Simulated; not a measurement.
# Hf2Mg: one candidate structure, part 2 of 3

Where does Hf2Mg go from the start given, AlB2 type (P6/mmm, No. 191)?

DFT PBE, scalar-relativistic, plane waves, PAW.

### Step 3. A loose first relaxation (candidate A)

Input file input.yaml:

```yaml
crystal:
  lattice:
    - [3.8695607482, 0.0, 0.0]
    - [-1.9347803741, 3.3511379095, 0.0]
    - [0.0, 0.0, 4.1780971534]
  atoms:
    - { symbol: Mg, position: [0.0, 0.0, 0.0] }
    - { symbol: Hf, position: [0.3333333333, 0.6666666667, 0.5] }
    - { symbol: Hf, position: [0.6666666667, 0.3333333333, 0.5] }
basis:
  ecutwfc: 420
kpoints:
  mp_grid: { grid: [6, 6, 4] }
hamiltonian:
  xc: pbe
scf:
  occupations: { method: gaussian, width: 0.1 }
  lower_state_search: "off"
output:
  forces: true
  stress: true
  eigenvalues: true
relax:
  adjacent_minimum: "off"
  f_tol: 0.04
  max_steps: 70
  cell: { stress_tol: 0.4 }
```

Run with:

```bash
> dft run input.yaml --threads 1 --pin off --max-ram 2560MiB --backend cpu --events-out ev --progress --plain --runs-dir out
```

The log of the run:

```text
Warning: RAYON_NUM_THREADS=1 ignored (pool sized by the plan → 1); use --threads N
Engine: dft, aarch64-unknown-linux-gnu
Pseudopotentials: kind: paw
Pseudopotential: Mg, paw, valence charge 10, recommended cutoff 420 eV (normal), Mg.paw
Pseudopotential: Hf, paw, valence charge 26, recommended cutoff 420 eV (normal), Hf.paw
Functional definition: PBE
  parameter kappa = 0.804
  parameter beta = 0.06672455060314922
  exchange = pbe_x(kappa = kappa, mu = beta*pi^2/3)
  correlation = pbe_c(beta = beta)
Crystal: 3 atoms, lattice volume = 54.179 Å³
Basis set: ecut = 420 eV, 1081 PW (Γ), exchange–correlation on 54×54×60 points (8 copies of the dense FFT grid, shifted against one another)
Bands: 38, of which v1, the nominal top of the filled ones, is band 31 counted from 1 (30 counted from 0)
Symmetry: 24 space group operations
Space group: P6/mmm (ITA 191), of the structure as read, at distance tolerance 3.8e-5 Å
k-points: 21 of 144
Non-local potential: Mg, projectors of the file, l = 0: 3, l = 1: 2, l = 2: 1
Non-local potential: Hf, projectors of the file, l = 0: 3, l = 1: 2, l = 2: 2, l = 3: 3
PAW form: soft (Blöchl's): semilocal exchange-correlation on the pseudo side does not see the compensation charge
PAW one-centre angular grid: Mg, 110 points (default); XC on 64 Gauss nodes
PAW one-centre angular grid: Hf, 590 points (default); XC on 64 Gauss nodes
Initial density: superposition of atomic densities (neutral atoms: chi_scale 0, normalization atom), corrected by the library's trained network
Initial wavefunctions: pseudopotential atomic-orbital guess
Functional: x = pbe(κ = 0.804, μ = 0.2195149727645171), c = pbe(β = 0.06672455060314922)
SCF iter   1: F=—  HF=-33358.911016 eV  |F-HF|=—  |Δ(HF+E_count)|=         —  Δρ=1.35e-2  dr2=9.66e-2  ethr=1.77e-3  ⟨swp⟩=5.7  Hψ=3490  notcnv=0
preconditioner: auto → Kerker (q_TF=auto, 2.790 Å⁻¹)  [metal: Δε(μ)=0.043 eV  Ē_g=17.763 eV  σ=0.100 eV  W_gap=0.24  n_scr=20 (ndim 8)  ℏωp=35.7 eV  f_vac=0.000  D(μ)=4.06/eV (n_scr^D=52)]
SCF iter   2: F=—  HF=-33358.873021 eV  |F-HF|=—  |Δ(HF+E_count)|=   3.80e-2  Δρ=8.02e-3  dr2=4.02e-2  ethr=1.56e-4  ⟨swp⟩=1.1  Hψ=991  notcnv=0  defer=2
SCF iter   3: F=—  HF=-33358.867121 eV  |F-HF|=—  |Δ(HF+E_count)|=   5.90e-3  Δρ=1.91e-3  dr2=2.66e-3  ethr=6.49e-5  ⟨swp⟩=2.8  Hψ=1352  notcnv=0  defer=2
SCF iter   4: F=—  HF=-33358.865739 eV  |F-HF|=—  |Δ(HF+E_count)|=   1.38e-3  Δρ=1.15e-3  dr2=8.80e-4  ethr=4.29e-6  ⟨swp⟩=2.2  Hψ=1413  notcnv=0  defer=2
SCF iter   5: F=—  HF=-33358.865334 eV  |F-HF|=—  |Δ(HF+E_count)|=   4.05e-4  Δρ=3.33e-4  dr2=1.14e-4  ethr=1.42e-6  ⟨swp⟩=2.0  Hψ=1163  notcnv=0  defer=2
SCF iter   6: F=—  HF=-33358.865299 eV  |F-HF|=—  |Δ(HF+E_count)|=   3.47e-5  Δρ=1.06e-4  dr2=1.07e-5  ethr=1.84e-7  ⟨swp⟩=2.0  Hψ=984  notcnv=0  defer=2
SCF iter   7: F=—  HF=-33358.865246 eV  |F-HF|=—  |Δ(HF+E_count)|=   5.31e-5  Δρ=2.47e-5  dr2=4.51e-7  ethr=1.72e-8  ⟨swp⟩=2.2  Hψ=1294  notcnv=0  defer=5
SCF iter   8: F=-33358.865246 eV  HF=-33358.865246 eV  |F-HF|=3.06e-10  |Δ(HF+E_count)|=   9.50e-8  Δρ=6.34e-6  dr2=2.12e-8  ethr=1.61e-10  ⟨swp⟩=11.4  Hψ=4448  notcnv=0
SCF 1 converged in 8 iterations: F = -33358.865246 eV  dr2 = 2.12e-8
relax step   1: F+E_penalty+E_count = -33358.86524624 eV  Δ(F+E_penalty+E_count) = +0.000e0 eV  max|allowed force component| = 5.921e-16 eV/Å  Δτ_max = 0.0000 Å  P = +45.208 GPa  Ω = 54.179 Å³  (8 SCF iters, dr2 threshold 1.00e-7 eV, accepted)
Crystal: 3 atoms, lattice volume = 59.391 Å³
Basis set: ecut = 420 eV, 1177 PW (Γ), exchange–correlation on 54×54×60 points (8 copies of the dense FFT grid, shifted against one another)
Initial density: handed on by an earlier stage of this run
Initial wavefunctions: those handed on with the density
iter 1 solved again at ethr=3.77e-4 eV; its pass at ethr=3.10e-3 eV (dr2=2.34e-1 eV) is discarded
SCF iter   1: F=—  HF=-33360.872939 eV  |F-HF|=—  |Δ(HF+E_count)|=         —  Δρ=1.33e-2  dr2=2.34e-1  ethr=3.77e-4  ⟨swp⟩=1.0  Hψ=4326  notcnv=0
preconditioner: auto → Kerker (q_TF=auto, 2.748 Å⁻¹)  [metal: Δε(μ)=0.037 eV  Ē_g=17.282 eV  σ=0.100 eV  W_gap=0.20  n_scr=20 (ndim 8)  ℏωp=34.1 eV  f_vac=0.000  D(μ)=3.76/eV (n_scr^D=28)]
SCF iter   2: F=—  HF=-33360.832051 eV  |F-HF|=—  |Δ(HF+E_count)|=   4.09e-2  Δρ=8.16e-3  dr2=1.02e-1  ethr=3.77e-4  ⟨swp⟩=1.7  Hψ=835  notcnv=0
SCF iter   3: F=—  HF=-33360.806190 eV  |F-HF|=—  |Δ(HF+E_count)|=   2.59e-2  Δρ=2.15e-3  dr2=2.02e-3  ethr=1.64e-4  ⟨swp⟩=2.0  Hψ=1044  notcnv=0
SCF iter   4: F=—  HF=-33360.806466 eV  |F-HF|=—  |Δ(HF+E_count)|=   2.77e-4  Δρ=1.18e-3  dr2=9.35e-4  ethr=3.25e-6  ⟨swp⟩=2.0  Hψ=1531  notcnv=0
SCF iter   5: F=—  HF=-33360.805389 eV  |F-HF|=—  |Δ(HF+E_count)|=   1.08e-3  Δρ=5.49e-4  dr2=3.97e-4  ethr=1.51e-6  ⟨swp⟩=2.0  Hψ=1292  notcnv=0
SCF iter   6: F=—  HF=-33360.805245 eV  |F-HF|=—  |Δ(HF+E_count)|=   1.44e-4  Δρ=1.51e-4  dr2=1.66e-5  ethr=6.41e-7  ⟨swp⟩=2.0  Hψ=1385  notcnv=0
SCF iter   7: F=—  HF=-33360.805167 eV  |F-HF|=—  |Δ(HF+E_count)|=   7.76e-5  Δρ=3.17e-5  dr2=9.07e-7  ethr=2.67e-8  ⟨swp⟩=2.4  Hψ=1444  notcnv=0
SCF iter   8: F=-33360.805167 eV  HF=-33360.805167 eV  |F-HF|=1.39e-8  |Δ(HF+E_count)|=   4.07e-7  Δρ=8.40e-6  dr2=4.50e-8  ethr=4.84e-10  ⟨swp⟩=8.0  Hψ=4003  notcnv=0
SCF 2 converged in 8 iterations: F = -33360.805167 eV  dr2 = 4.50e-8
relax step   2: F+E_penalty+E_count = -33360.80516683 eV  Δ(F+E_penalty+E_count) = -1.940e0 eV  max|allowed force component| = 4.441e-16 eV/Å  Δτ_max = 0.0000 Å  P = +26.412 GPa  Ω = 59.391 Å³  energy of the carried Pulay correction = -5.626e-3 eV  (8 SCF iters, dr2 threshold 3.00e-7 eV, accepted)
Crystal: 3 atoms, lattice volume = 63.257 Å³
Basis set: ecut = 420 eV, 1207 PW (Γ), exchange–correlation on 54×54×60 points (8 copies of the dense FFT grid, shifted against one another)
iter 1 solved again at ethr=2.77e-4 eV; its pass at ethr=3.10e-3 eV (dr2=1.71e-1 eV) is discarded
SCF iter   1: F=—  HF=-33362.199579 eV  |F-HF|=—  |Δ(HF+E_count)|=         —  Δρ=1.11e-2  dr2=1.72e-1  ethr=2.77e-4  ⟨swp⟩=1.3  Hψ=4412  notcnv=0
preconditioner: auto → Kerker (q_TF=auto, 2.719 Å⁻¹)  [metal: Δε(μ)=0.054 eV  Ē_g=17.044 eV  σ=0.100 eV  W_gap=0.29  n_scr=20 (ndim 8)  ℏωp=33.0 eV  f_vac=0.000  D(μ)=2.83/eV (n_scr^D=20)]
SCF iter   2: F=—  HF=-33362.168539 eV  |F-HF|=—  |Δ(HF+E_count)|=   3.10e-2  Δρ=7.03e-3  dr2=7.84e-2  ethr=2.77e-4  ⟨swp⟩=1.2  Hψ=804  notcnv=0
SCF iter   3: F=—  HF=-33362.148035 eV  |F-HF|=—  |Δ(HF+E_count)|=   2.05e-2  Δρ=1.73e-3  dr2=1.64e-3  ethr=1.26e-4  ⟨swp⟩=2.2  Hψ=1149  notcnv=0
SCF iter   4: F=—  HF=-33362.147757 eV  |F-HF|=—  |Δ(HF+E_count)|=   2.78e-4  Δρ=9.18e-4  dr2=7.64e-4  ethr=2.65e-6  ⟨swp⟩=2.8  Hψ=1771  notcnv=0
SCF iter   5: F=—  HF=-33362.147371 eV  |F-HF|=—  |Δ(HF+E_count)|=   3.86e-4  Δρ=4.36e-4  dr2=3.27e-4  ethr=1.23e-6  ⟨swp⟩=2.0  Hψ=1179  notcnv=0
SCF iter   6: F=—  HF=-33362.147267 eV  |F-HF|=—  |Δ(HF+E_count)|=   1.03e-4  Δρ=1.20e-4  dr2=1.39e-5  ethr=5.28e-7  ⟨swp⟩=2.1  Hψ=1299  notcnv=0
SCF iter   7: F=—  HF=-33362.147199 eV  |F-HF|=—  |Δ(HF+E_count)|=   6.78e-5  Δρ=4.82e-5  dr2=3.16e-6  ethr=2.24e-8  ⟨swp⟩=2.0  Hψ=1310  notcnv=0
SCF iter   8: F=-33362.147198 eV  HF=-33362.147198 eV  |F-HF|=2.68e-8  |Δ(HF+E_count)|=   1.08e-6  Δρ=1.14e-5  dr2=8.43e-8  ethr=4.84e-10  ⟨swp⟩=6.6  Hψ=4587  notcnv=0
the search or the solves at the SCF's close seem to have found levels that the self-consistency loop had missed (the run counts 2). By its estimate they hold under 1e-12 electrons; where the run keeps them, the occupations were computed again with them
SCF 3 converged in 8 iterations: F = -33362.147198 eV  dr2 = 8.43e-8
relax step   3: F+E_penalty+E_count = -33362.14719829 eV  Δ(F+E_penalty+E_count) = -1.342e0 eV  max|allowed force component| = 4.441e-16 eV/Å  Δτ_max = 0.0000 Å  P = +15.506 GPa  Ω = 63.257 Å³  energy of the carried Pulay correction = -9.925e-3 eV  (8 SCF iters, dr2 threshold 3.00e-7 eV, accepted)
[... from here on, the SCF cycles and remarks between the steps are left out ...]
relax step   4: F+E_penalty+E_count = -33363.25301220 eV  Δ(F+E_penalty+E_count) = -1.106e0 eV  max|allowed force component| = 1.480e-16 eV/Å  Δτ_max = 0.0000 Å  P = +7.960 GPa  Ω = 65.855 Å³  energy of the carried Pulay correction = -1.321e-2 eV  (8 SCF iters, dr2 threshold 3.00e-7 eV, accepted)
relax step   5: F+E_penalty+E_count = -33364.05220525 eV  Δ(F+E_penalty+E_count) = -7.992e-1 eV  max|allowed force component| = 2.467e-17 eV/Å  Δτ_max = 0.0000 Å  P = +3.800 GPa  Ω = 66.160 Å³  energy of the carried Pulay correction = -1.445e-2 eV  (8 SCF iters, dr2 threshold 3.00e-7 eV, accepted)
relax step   6: F+E_penalty+E_count = -33364.65942247 eV  Δ(F+E_penalty+E_count) = -6.072e-1 eV  max|allowed force component| = 2.961e-16 eV/Å  Δτ_max = 0.0000 Å  P = +1.659 GPa  Ω = 65.039 Å³  energy of the carried Pulay correction = -1.435e-2 eV  (7 SCF iters, dr2 threshold 3.00e-7 eV, accepted)
relax step   7: F+E_penalty+E_count = -33365.15502582 eV  Δ(F+E_penalty+E_count) = -4.956e-1 eV  max|allowed force component| = 1.110e-16 eV/Å  Δτ_max = 0.0000 Å  P = +0.507 GPa  Ω = 63.668 Å³  energy of the carried Pulay correction = -1.403e-2 eV  (8 SCF iters, dr2 threshold 3.00e-7 eV, accepted)
relax step   8: F+E_penalty+E_count = -33365.39543272 eV  Δ(F+E_penalty+E_count) = -2.404e-1 eV  max|allowed force component| = 1.974e-16 eV/Å  Δτ_max = 0.0000 Å  P = +1.447 GPa  Ω = 61.584 Å³  energy of the carried Pulay correction = -1.295e-2 eV  (7 SCF iters, dr2 threshold 3.00e-7 eV, accepted)
relax step   9: F+E_penalty+E_count = -33365.41070839 eV  Δ(F+E_penalty+E_count) = -1.528e-2 eV  max|allowed force component| = 2.405e-16 eV/Å  Δτ_max = 0.0000 Å  P = +1.429 GPa  Ω = 61.110 Å³  energy of the carried Pulay correction = -1.280e-2 eV  (7 SCF iters, dr2 threshold 3.00e-7 eV, accepted)
relax step  10: F+E_penalty+E_count = -33365.41324931 eV  Δ(F+E_penalty+E_count) = -2.541e-3 eV  max|allowed force component| = 1.480e-16 eV/Å  Δτ_max = 0.0000 Å  P = -0.123 GPa  Ω = 61.908 Å³  energy of the carried Pulay correction = -1.353e-2 eV  (5 SCF iters, dr2 threshold 3.00e-7 eV, accepted)
relax step  11: F+E_penalty+E_count = -33365.63524200 eV  Δ(F+E_penalty+E_count) = -2.220e-1 eV  max|allowed force component| = 1.419e-16 eV/Å  Δτ_max = 0.0000 Å  P = +4.490 GPa  Ω = 61.908 Å³  stress off target by 6.61e0 GPa  SCF on the basis re-selected at this cell (its energy is not comparable with the rows above)  (8 SCF iters)
relax step  12: F+E_penalty+E_count = -33365.70716685 eV  Δ(F+E_penalty+E_count) = -7.192e-2 eV  max|allowed force component| = 2.544e-17 eV/Å  Δτ_max = 0.0000 Å  P = +1.333 GPa  Ω = 64.148 Å³  energy of the carried Pulay correction = -4.570e-4 eV  (7 SCF iters, dr2 threshold 3.00e-7 eV, accepted)
relax step  13: F+E_penalty+E_count = -33365.72435219 eV  Δ(F+E_penalty+E_count) = -1.719e-2 eV  max|allowed force component| = 4.626e-17 eV/Å  Δτ_max = 0.0000 Å  P = +0.111 GPa  Ω = 65.155 Å³  energy of the carried Pulay correction = -6.923e-4 eV  (6 SCF iters, dr2 threshold 3.00e-7 eV, accepted)
Basis set: ecut = 420 eV, 1263 PW (Γ), exchange–correlation on 72×72×40 points (8 copies of the dense FFT grid, shifted against one another)
iter 1 solved again at ethr=1.24e-9 eV; its pass at ethr=3.10e-3 eV (dr2=7.68e-7 eV) is discarded
SCF iter   1: F=—  HF=-33365.724912 eV  |F-HF|=—  |Δ(HF+E_count)|=         —  Δρ=8.16e-5  dr2=5.04e-7  ethr=1.24e-9  ⟨swp⟩=4.7  Hψ=6028  notcnv=0
preconditioner: auto → Resta (q_TF=auto, 2.706 Å⁻¹)  ε∞=4.7  [insulator: Δε(μ)=0.124 eV  Ē_g=16.989 eV  σ=0.100 eV  W_gap=0.62  n_scr=26 (ndim 8)  ℏωp=32.5 eV  f_vac=0.000  D(μ)=2.92/eV (n_scr^D=26)  ε∞_Penn≈4.7]
SCF iter   2: F=—  HF=-33365.724951 eV  |F-HF|=—  |Δ(HF+E_count)|=   3.91e-5  Δρ=4.52e-5  dr2=3.47e-7  ethr=8.13e-10  ⟨swp⟩=3.0  Hψ=1543  notcnv=0
SCF iter   3: F=—  HF=-33365.724951 eV  |F-HF|=—  |Δ(HF+E_count)|=   6.55e-7  Δρ=2.65e-5  dr2=8.20e-8  ethr=5.59e-10  ⟨swp⟩=2.0  Hψ=1286  notcnv=0
SCF iter   4: F=—  HF=-33365.724952 eV  |F-HF|=—  |Δ(HF+E_count)|=   4.24e-7  Δρ=4.37e-6  dr2=2.90e-9  ethr=1.32e-10  ⟨swp⟩=2.9  Hψ=1438  notcnv=0
iter 5 did not close the SCF: its close was put off for the readings that it lacked (scf_convergence_deferred on its scf_iter line)
SCF iter   5: F=-33365.724952 eV  HF=-33365.724952 eV  |F-HF|=1.46e-11  |Δ(HF+E_count)|=   9.56e-9  Δρ=5.78e-7  dr2=9.36e-11  ethr=4.68e-12  ⟨swp⟩=2.0  Hψ=1429  notcnv=0
SCF iter   6: F=-33365.724952 eV  HF=-33365.724952 eV  |F-HF|=1.46e-11  |Δ(HF+E_count)|=  7.28e-11  Δρ=9.99e-8  dr2=3.48e-12  ethr=1.00e-12  ⟨swp⟩=3.5  Hψ=3139  notcnv=0
SCF 14 converged in 6 iterations: F = -33365.724952 eV  dr2 = 3.48e-12
relax step  14: F+E_penalty+E_count = -33365.72495192 eV  Δ(F+E_penalty+E_count) = -5.997e-4 eV  max|allowed force component| = 8.635e-17 eV/Å  Δτ_max = 0.0000 Å  P = +0.100 GPa  Ω = 65.155 Å³  stress off target by 1.49e-1 GPa  SCF on the basis re-selected at this cell (its energy is not comparable with the rows above)  (6 SCF iters)
basis re-selected at this cell: Δ(F+E_penalty+E_count) = -5.997e-4 eV, ΔP = -0.011 GPa vs the last step (what re-selecting the basis moved, of the pressure what is left beyond the Pulay correction that the steps carried, after the strain that the cell walked since its last selection, with what the two solves' SCF thresholds leave and, on support functions, any second-order correction that the steps lacked; it is no measure of the basis error at this ecutwfc). The dense FFT grid was sized anew with the basis: this SCF ran on 36×36×20 points, the steps before it on 36×36×24, so part of this shift can come from that change (see relax.cell in the input reference). This SCF's stress stands 1.49e-1 GPa from its target on what of the cell is left free (relax.cell.stress_tol is 4.00e-1 GPa) and its largest allowed force component is 8.64e-17 eV/Å (relax.f_tol is 4.00e-2 eV/Å): within both
SCF converged after 6 iterations
Free energy (F): -33365.724952 eV
Harris-Foulkes:  -33365.724952 eV  (|F-HF|=1.46e-11)
Internal energy: -33365.710374 eV  (E = F + TS)
E sigma→0 (E₀):  -33365.717663 eV
Entropy (-TS):   -0.014578 eV (-4.859 meV/atom)
Fermi energy:    15.337840 eV
--- Per-component energies (eV) ---
  E_band       = -405.949357
  E_kinetic    = 926.782242
  E_local      = -12899.088087  (includes V_loc(G=0)·N_el)
  E_nonlocal   = -2393.423192
  E_hartree    = 5856.863496
  E_xc         = -629.528139
  E_vxc        = -570.274137  (∫ρ·V_xc dr)
  E_paw        = -14147.669620  (= ΣΔE_a)
  E_vpaw       = 2816.326931  (= ΣTr[D̂ρ^β])
  E_aug_tail   = -0.000006  (compensation charges beyond the density's cutoff)
  E_ewald      = -10079.647069
  E_smearing   = -0.014578  (= −TS)
  E_closure    = -0.000000  (closes the sum)
  Σ components = -33365.724952   (vs F -33365.724952, Δ=0.00e0)
--- Forces (eV/Å), atoms counted from 1 ---
  atom   1  Mg     0.00000000     0.00000000     0.00000000
  atom   2  Hf    -0.00000000     0.00000000    -0.00000000
  atom   3  Hf     0.00000000     0.00000000     0.00000000
  max |Σ_I F_I| component: 1.85e-17 eV/Å
--- Stress (GPa, compression-positive) ---
        0.148739       0.000000       0.000000
       -0.000000       0.148739      -0.000000
        0.000000      -0.000000       0.003725
  P = ⅓ Tr σ = 0.1004 GPa (1.004 kbar)
--- Band table (eV; the first three rows and the last of 21) ---
  k-point 0: bands = ["-59.5091", "-46.4018", "-46.3164", "-26.2679", "-26.2493", "-26.2493", "-15.3624", "-15.3624", "-14.7738", "-14.7738", "-14.6957", "-14.5755", "3.6257", "3.6257", "3.6335", "3.6440", "3.6569", "3.6569", "3.6777", "3.6777", "3.6882", "3.6909", "3.6909", "3.7221", "3.7258", "3.7262", "8.3884", "13.7614", "14.0304", "14.0304", "14.3518", "15.7214", "15.7214", "18.6573", "19.0518", "19.0518", "20.3036", "20.3036"]
  k-point 1: bands = ["-59.5075", "-46.3751", "-46.2905", "-26.2892", "-26.2471", "-26.2471", "-15.3093", "-15.3093", "-15.1363", "-14.9847", "-14.7324", "-14.7324", "3.6354", "3.6440", "3.6458", "3.6520", "3.6520", "3.6690", "3.6690", "3.6778", "3.6787", "3.6787", "3.6846", "3.6846", "3.7262", "3.7269", "9.7224", "14.6427", "14.6427", "14.8431", "14.8431", "15.1088", "17.2447", "17.4241", "17.4241", "18.5789", "18.5789", "19.2911"]
  k-point 2: bands = ["-59.5060", "-46.3482", "-46.2645", "-26.3105", "-26.2450", "-26.2450", "-15.5498", "-15.3715", "-15.2556", "-15.2556", "-14.6905", "-14.6905", "3.6074", "3.6373", "3.6429", "3.6475", "3.6588", "3.6588", "3.6725", "3.6725", "3.6823", "3.6823", "3.7079", "3.7079", "3.7266", "3.7275", "12.0018", "13.7570", "13.7570", "14.1423", "16.0497", "16.0497", "16.3115", "16.3115", "17.4287", "17.4287", "20.5102", "23.3504"]
  k-point 20: bands = ["-59.5060", "-46.3065", "-46.3065", "-26.3105", "-26.2450", "-26.2450", "-15.4608", "-15.4608", "-15.3256", "-14.9775", "-14.9775", "-14.6153", "3.6203", "3.6203", "3.6429", "3.6697", "3.6697", "3.6718", "3.6718", "3.6784", "3.6841", "3.6841", "3.6904", "3.7101", "3.7101", "3.7124", "12.3504", "13.9060", "13.9060", "13.9598", "15.1179", "15.1179", "17.5255", "18.1551", "18.1551", "18.2377", "20.0802", "20.0897"]
--- Relaxed structure (12 steps of the walk, 12 accepted, 2 SCFs on fresh bases) ---
  F+E_penalty+E_count = -33365.72495192 eV   max|allowed force component| = 8.635e-17 eV/Å   (the final SCF, on the basis selected at the relaxed cell)
  cell:  # Å, volume = 65.1549 Å³
    - [5.0606999681080085, 6.565030255120831e-34, 3.282515127560408e-35]
    - [-2.5303499840540042, 4.382694733312634, 2.9628898812734197e-34]
    - [-1.4531400024773058e-33, 3.8986682993293565e-34, 2.937617014621413]
  atoms:
    - { symbol: Mg, position: [1.4546710626541432e-34, 5.86682356265569e-35, 3.849324679751878e-35] }
    - { symbol: Hf, position: [0.3333333333333333, 0.6666666666666666, 0.5] }
    - { symbol: Hf, position: [0.6666666666666666, 0.3333333333333333, 0.5] }
```

Wall time 47 s (1 thread of Arm Neoverse V1, shared host); peak memory 0.36 GiB.

The steps of the relaxation:

```
step  energy from step 1 (eV/cell)  largest force component (eV/Å)  pressure (GPa)  volume (Å³)
   1                        0.0000                          0.0000           45.21        54.18
   2                       -1.9399                          0.0000           26.41        59.39
   3                       -3.2820                          0.0000           15.51        63.26
   4                       -4.3878                          0.0000            7.96        65.85
   5                       -5.1870                          0.0000            3.80        66.16
   6                       -5.7942                          0.0000            1.66        65.04
   7                       -6.2898                          0.0000            0.51        63.67
   8                       -6.5302                          0.0000            1.45        61.58
   9                       -6.5455                          0.0000            1.43        61.11
  10                       -6.5480                          0.0000           -0.12        61.91
  11                       -6.7700                          0.0000            4.49        61.91
  12                       -6.8419                          0.0000            1.33        64.15
  13                       -6.8591                          0.0000            0.11        65.15
  14                       -6.8597                          0.0000            0.10        65.15
```

Step 1 is the start. Steps 11, 14 each repeat the geometry before them on a plane-wave basis chosen anew, so the energy can jump there without any move.

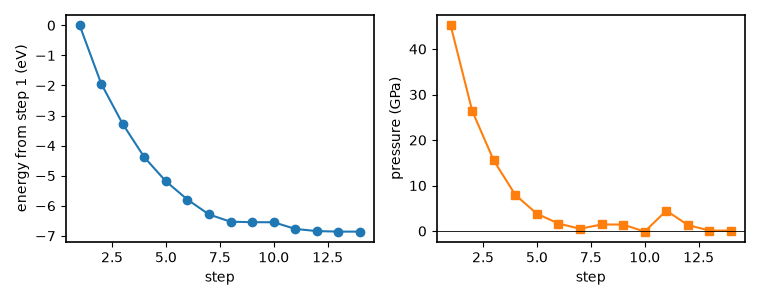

Energy and pressure along the relaxation.

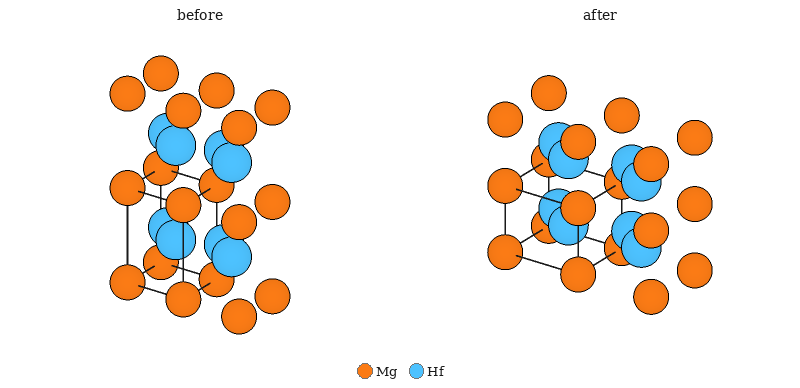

The structure before (left) and after (right) the relaxation, drawn at the same scale.

|  | before | after | change |
| --- | --- | --- | --- |
| a (Å) | 3.870 | 5.061 | +30.8 % |
| b (Å) | 3.870 | 5.061 | +30.8 % |
| c (Å) | 4.178 | 2.938 | -29.7 % |
| volume (Å³/atom) | 18.06 | 21.72 | +20.3 % |
| shortest distance (Å) | 2.234 | 2.922 | +30.8 % |
| space group (0.01 Å) | P6/mmm | P6/mmm | same |

Forces and stress were held to the start's 24 operations: a distortion of lower symmetry was not tested.

(Continued in part 3 of 3.)
